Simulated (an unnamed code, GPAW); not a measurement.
## 1T-CdBr2 monolayer: dipole along the normal against field, fitted and tested on a withheld row

System: 1T-CdBr2 monolayer, 2 Br and 1 Cd in the cell. Cell as run: a = 4.069, b = 4.069, c = 19.127 Å, angles 90.0, 90.0, 120.0°, 3 atoms.

Method: unnamed-code plane waves; layer without images along its normal, relaxation of atoms and in-plane cell; induced dipole against applied field (GPAW 26.7.0 and the unnamed code). Settings shared by all rows: cutoff 400 eV. The levels nearest the Fermi level on the mesh lie 3.22 eV apart, so the slab is gapped there: the smearing puts the Fermi level inside the gap, and from either face the ionisation energy is the work function plus 1.9 eV. Both are Kohn-Sham levels on the mesh, and semilocal gaps are too small, so the affinity tends to come out too large and the ionisation energy too small. The layer's cell and atoms come from the relaxation; spin-orbit coupling and temperature are left out.

The table, with one value held back:

```tsv
field (V/Å)	dipole along the normal (e·Å)
-0.2	-0.0724
-0.1	-0.0362
-0.05	-0.0181
0	-0.0003
0.05	?
0.1	0.0362
0.2	0.0724
0.3	0.1087
```

**Question.** What dipole along the normal should the row at field = 0.05 V/Å hold? Fit a suitable law to the other rows.

**Law.** In a weak field the induced dipole is proportional to the field, so the points should lie on a straight line whose intercept is the permanent dipole. In symbols, p = c0 + c1 F, with dipole along the normal in e·Å.

**Fit.** Least squares on 7 rows: the means are 0.0357143 for F and 0.0129 for the value; the sums about the means are Sxx = 0.183571 and Sxy = 0.06649. So c1 = Sxy/Sxx = 0.362202 and c0 = 0.0129 − c1 × 0.0357143 = -3.5798e-5.

```tsv
field (V/Å)	computed	fit	computed − fit
-0.2	-0.0724	-0.07248	0.00008
-0.1	-0.0362	-0.03626	0.00006
-0.05	-0.0181	-0.01815	0.00005
0	-0.0003	-0.00004	-0.00026
0.1	0.0362	0.03618	0.00002
0.2	0.0724	0.07240	0.00000
0.3	0.1087	0.10862	0.00008
```

The slope, 0.362 e Å²/V, is the response of the cell; times 14.40 eV Å it is a polarisability volume α of 5.22 Å³. Over the cell's area of 14.34 Å², 4πα/A = 4.57 Å, which in a slab model is d (1 − 1/ε).

**Prediction.** At field = 0.05 V/Å the law predicts 0.01807 e·Å. The computed value is 0.0181 e·Å, within one unit of its last digit of the prediction. The row lies between fitted rows, so this is an interpolation. The miss is of the size of the rounding of the printed values.

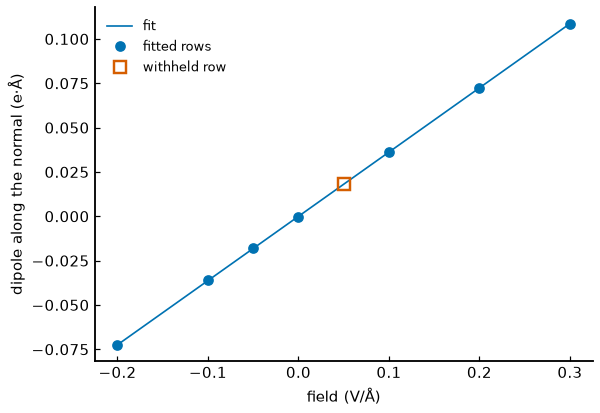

The rows, the fitted law and the withheld row.

Wall times in the study that this comes from, which may hold more runs than are used here (GPAW, whole script, PBE, CdBr2, 3 atoms, k-mesh 9×9, cutoff 400 eV): 8 runs, 21 to 57 s each, on 1 thread of Arm Neoverse V1, shared host.

[Logs are printed without paths, hosts, clocks, repeated set-up lines and the standing remarks that a program may print on its own settings, such as how far it seeks lower states.]

[Hosts, paths, dates, database ids (printed as entryN), source tags and the programs' standing remarks are cut or masked in the printed files.]
